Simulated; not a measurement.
**Single-point calculation of CHN**

- system: CHN
- method: r2SCAN/def2-SVP, RKS, dispersion D3(BJ)-ATM

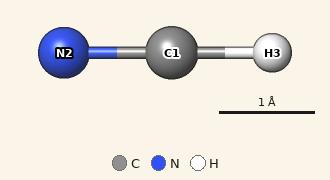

Figure 1. The structure (ball-and-stick view, seen on its broad side; atoms are numbered from 1 in the order of the input). Bond lengths as drawn: C–H 1.06 Å and C–N 1.14 Å.

**Input file**
```yaml
crystal:
  periodic: [false, false, false]
  atoms:
    - {symbol: C, position_ang: [-0.521780, 2.100300, 0.120340]}
    - {symbol: "N", position_ang: [-0.790440, 3.207140, 0.108760]}
    - {symbol: H, position_ang: [-0.271830, 1.070850, 0.131750]}
basis:
  gaussian:
    orbitals: def2-SVP
total_charge: 0
hamiltonian:
  xc: r2scan
  dispersion: d3bjatm
```

Command:
```bash
dft run molecule.yaml --threads 1 --pin off --max-ram 2610MiB --events-out events.jsonl --progress --plain --runs-dir runs
```

**Output**
```
Functional definition: r2SCAN
  name "r2SCAN"
  parameter k0 = 0.174
  parameter k1 = 0.065
  parameter a1 = 4.9479
  exchange = r2scan_x(k0 = k0, k1 = k1, a1 = a1)
  correlation = r2scan_c
388 factors; their error is unknown
mean field evaluation 1: about -2535.7134 eV, gradient 3.5e1 eV
mean field evaluation 2: about -2528.2226 eV, gradient 6.6e1 eV
mean field evaluation 4: about -2538.5869 eV, gradient 1.3e0 eV
mean field evaluation 8: about -2538.5777 eV, gradient 1.6e-2 eV
mean field -2538.57766514 eV, -93.2910084842 hartree, gradient 3.0e-5 eV, S^2 0.000000; 0 other end points of the search recorded, 0 dependent functions left out
reference -2538.57766930 eV, -93.2910086369 hartree; 7, 7 occupied and 26, 26 virtual orbitals, 388 factors
Total energy: -2538.58318268 eV, -93.2912112502 hartree
```

**Summary**

| quantity | value |
| --- | --- |
| outcome | converged |
| total energy | −93.291211 hartree |
| SCF energy | −93.291009 hartree |
| dispersion energy | −0.000203 hartree |
| basis functions | 33 |
| SCF solution under orbital rotations | stable |
| hardware | 1 thread of Intel Xeon @ 2.50GHz (Skylake/Cascade Lake), 189 GiB of memory available, shared host |
| wall time | 1.4 s |
| peak memory | 0.087 GiB |
